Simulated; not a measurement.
Consider C3H9Si (charge +1).

| atom | x (Å) | y (Å) | z (Å) |
| --- | --- | --- | --- |
| C | 0.3879 | 1.9955 | 1.3769 |
| C | 1.0948 | 0.5055 | -1.3595 |
| C | -1.8727 | 1.5693 | -0.8402 |
| Si | -0.1300 | 1.3567 | -0.2742 |
| H | 0.7810 | 1.1711 | 1.9899 |
| H | -0.4268 | 2.4841 | 1.9185 |
| H | 1.2180 | 2.7076 | 1.2595 |
| H | 0.7401 | -0.5068 | -1.6029 |
| H | 1.1757 | 1.0366 | -2.3194 |
| H | 2.0879 | 0.4360 | -0.9070 |
| H | -2.5594 | 1.0970 | -0.1223 |
| H | -2.0516 | 1.1485 | -1.8335 |
| H | -2.1348 | 2.6376 | -0.8515 |

Geometry: B3LYP/6-31G*.

These are results of an electronic-structure code, isolated molecule in a Gaussian basis; Kohn-Sham density functional theory, functional PBE0, not measurements.

> Predict the electron density and electron localisation function between the atoms.

C–Si (1.84 Å): the density is about 1 e/Å³ at the midpoint; the ELF peaks at about 0.95 between the atoms; localised, covalent bonding.
C–H (1.09 Å): ρ is about 2 e/Å³ halfway; the ELF climbs to about 1 towards the hydrogen, as it does in any bond to H (a covalent bond by its length).

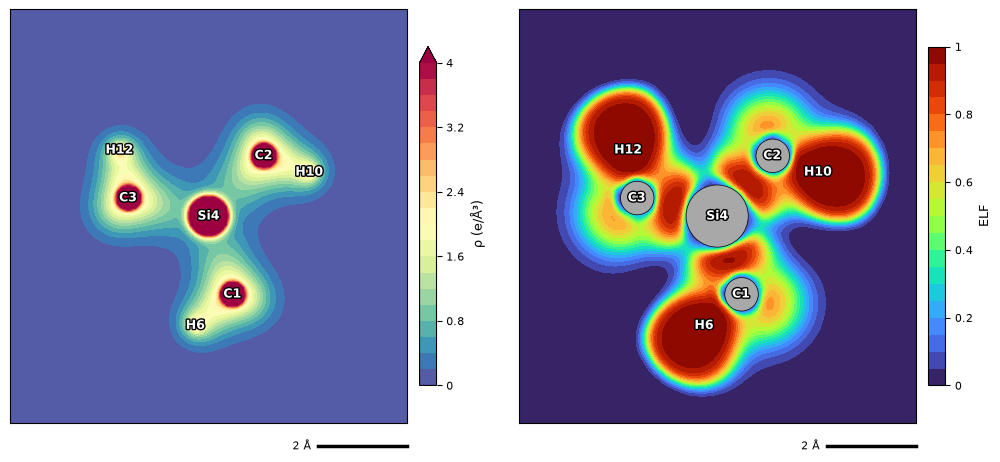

Computed electron density and electron localisation function on the plane of atoms Si4, C3 and H12, in this order. Grey discs cover the atomic cores in the ELF map. 

The run behind this (13 atoms in its input) needed 14 s of wall time on one thread of AMD EPYC 7R43 (Zen 3). The command was `dft run input.yaml --threads 1 --pin off --max-ram 2610MiB --events-out events.jsonl --progress --plain --runs-dir runs`. The host was shared, and the program was a development build.
